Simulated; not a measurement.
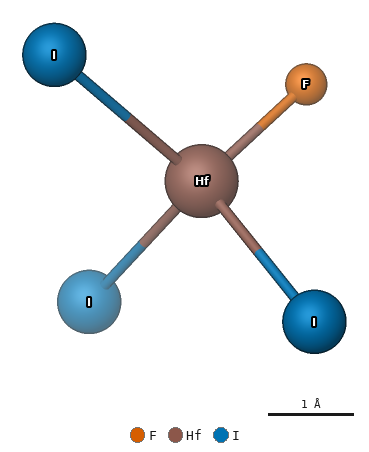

This is the input geometry for a relaxation of HfI$_{3}$F. The picture is a ball-and-stick view, seen from a free direction.

The start comes from PBE-D4/def2-SVP.

Theory: RKS PBE0-D4/def2-TZVP.

The input:
```yaml
crystal:
  periodic: [false, false, false]
  atoms:
    - {symbol: F, position_ang: [-0.612252, -0.036032, 1.947009]}
    - {symbol: Hf, position_ang: [-0.037581, -0.016285, 0.135820]}
    - {symbol: I, position_ang: [2.142157, -1.592440, -0.116609]}
    - {symbol: I, position_ang: [-2.027775, -0.945422, -1.440126]}
    - {symbol: I, position_ang: [0.585451, 2.516479, -0.567393]}
basis:
  gaussian: {orbitals: def2-TZVP}
hamiltonian: {xc: pbe0, dispersion: d4}
relax: {f_tol: 0.005, max_steps: 150}
```

Command:
```bash
dft run in.yaml --threads 4 --pin off --events-out ev --progress --plain --max-ram 11315MiB
```

**Predict the outcome.**

The largest move after the best rigid fit is that of F1, 0.035 Å. Largest moves by element: F 0.035 Å, I 0.019 Å, Hf 0.010 Å. Some distances before and after: F1–Hf2 1.900 → 1.875 Å, Hf2–I3 2.702 → 2.687 Å. The energy falls by 0.32 kcal/mol in 3 geometry steps. The largest force component goes from 0.66 to 0.00046 eV/Å. The run took 36 s on 4 threads of Arm Neoverse V1, with other jobs on the host.

Step by step:

| step | E − E(0), kcal/mol | largest force component, eV/Å |
| --- | --- | --- |
| 0 | 0.00 | 0.6572 |
| 1 | -0.23 | 0.1800 |
| 2 | -0.32 | 0.0353 |
| 3 | -0.32 | 0.0005 |

The structure at the end:

```xyz
5

F    -0.6028   -0.0360    1.9134
Hf   -0.0332   -0.0162    0.1271
I     2.1319   -1.5901   -0.1045
I    -2.0236   -0.9410   -1.4225
I     0.5776    2.5097   -0.5547
```
